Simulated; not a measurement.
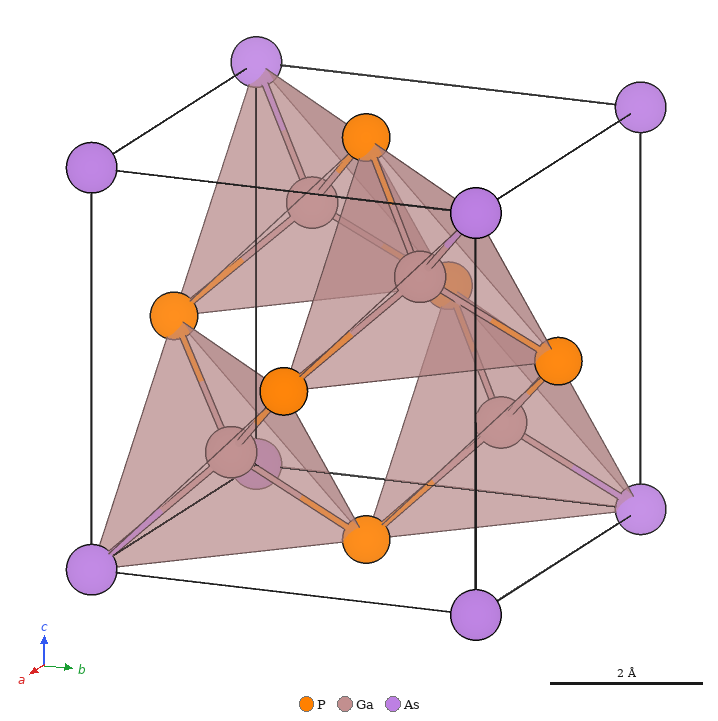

We look at a polyhedral model of the crystal slightly off an axis. The box is the conventional unit cell; atoms on or close to its faces, edges and corners are drawn wherever they repeat.

Ga4AsP3, space group P-43m (No. 215), a = 5.504 Å, b = 5.504 Å, c = 5.504 Å, α = 90.00°, β = 90.00°, γ = 90.00°. Its origin is a structure type filled with these elements by a generator (whether the compound takes this form wasn't checked). Earlier steps of the study, as a rule a relaxation of our own, may have changed the cell and positions, so they can lie some per cent off the listed ones. An electronic-structure calculation with the program was run on it.

This one geometry was computed with an electronic-structure code (DFT, plane waves, PAW) at five levels of theory: r2SCAN, PBE, HSE06, PBE with spin-orbit coupling and PBE0. It was relaxed beforehand with r2SCAN.

> Which level gives the highest pressure at this volume, and what does that say about its equilibrium volume?

Highest: PBE (2.6 GPa) and PBE with spin-orbit coupling (2.5 GPa), which points to the largest equilibrium volume. Lowest, with the smallest volume: r2SCAN (0.0 GPa) and PBE0 (0.4 GPa). Levels within 0.5 GPa of each other can't be told apart.

> How does the band gap change with the level of theory?

PBE with spin-orbit coupling: a gap of 1.25 eV, direct; PBE: a gap of 1.30 eV, direct; r2SCAN: a gap of 1.58 eV, direct; HSE06: a gap of 1.94 eV, direct; PBE0: a gap of 2.59 eV, direct.

> Collect the results in a table.

| level | cutoff (eV) | k-mesh of the run's cell | gap (eV) | pressure (GPa) |
| --- | --- | --- | --- | --- |
| r2SCAN | 500 | 6×6×6 | 1.58 | 0.0 |
| PBE | 420 | 6×6×6 | 1.30 | 2.6 |
| HSE06 | 420 | 4×4×4 | 1.94 | 0.6 |
| PBE with spin-orbit coupling | 420 | 6×6×6 | 1.25 | 2.5 |
| PBE0 | 420 | 4×4×4 | 2.59 | 0.4 |

Gaps are taken on the k-mesh, the band path or extra points of each run.

Time and hardware: 5 timed runs behind this (inputs of 8 atoms) needed 13 s to 2 min of wall time each (median 45 s), on 4 threads of Arm Neoverse V1. Of these: r2SCAN single point, 13 s; PBE band structure, 13 s; HSE06 single point, 1.9 min; PBE0 single point, 2 min. Launch command: `dft run input.yaml --threads 4 --pin off --max-ram 6451MiB --backend cpu --events-out ev --progress --plain --runs-dir out`. Each time covers all that its run computed. The hosts were shared with other jobs. The program was a development build.
